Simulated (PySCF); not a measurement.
**Polarizability calculation, with input and output: GeH3O2**

GeH3O2, multiplicity 2, SMILES [O][GeH2][OH], computed with HF/aug-cc-pVDZ, UHF (PySCF 2.14.0).

The geometry comes from this level: PBE0-D4/def2-TZVP.

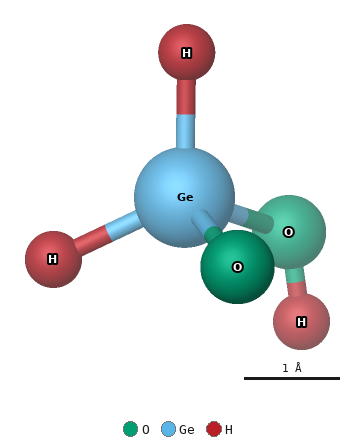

The structure (ball-and-stick view, seen at a tilt). Sticks mark near contacts.

Input file (run.py):
```python
# [O][GeH2][OH]
import numpy
from pyscf import gto
from pyscf.prop.polarizability import uhf

system = gto.M(
    atom='''
O       -1.694000      -0.455900       0.556900
Ge      -0.249900       0.168600      -0.295800
O        1.186300       0.124100       0.735000
H       -0.134800      -0.795800      -1.489800
H       -0.447300       1.647000      -0.628900
H        1.381600      -0.751900       1.076400
''',
    spin=1,
    basis='aug-cc-pvdz',
    verbose=3,
    max_memory=40,
)

mf = system.UHF()
mf.conv_tol = 1e-08
mf.direct_scf_tol = 1e-10
mf.max_cycle = 60
mf.kernel()

e_final = mf.e_tot
print('E(%s) = %.9f' % ('HF', e_final))
pol = uhf.Polarizability(mf)
alpha = pol.polarizability()
print('isotropic polarizability %.4f bohr^3' % (numpy.trace(alpha) / 3))
alpha_w = pol.polarizability_with_freq(freq=0.0774)
beta = pol.hyper_polarizability()
```

Run on 1 thread of Intel Xeon (Sapphire Rapids), 192 GiB of memory available, shared host.

Run as:
```bash
OMP_NUM_THREADS=1 python run.py
```

What the program printed:
```
WARN: HOMO -0.345837167433634 >= LUMO -0.345837167433634

converged SCF energy = -2226.82171756522  <S^2> = 0.75842214  2S+1 = 2.0084045
E(HF) = -2226.821717565
isotropic polarizability 33.6986 bohr^3
```

Key numbers:

- outcome: converged
- total energy: −2226.821718 hartree
- basis functions: 109
- ⟨S²⟩: 0.758
- dipole moment: 1.64 D
- wall time: 1.9 min
- peak memory: 0.13 GiB
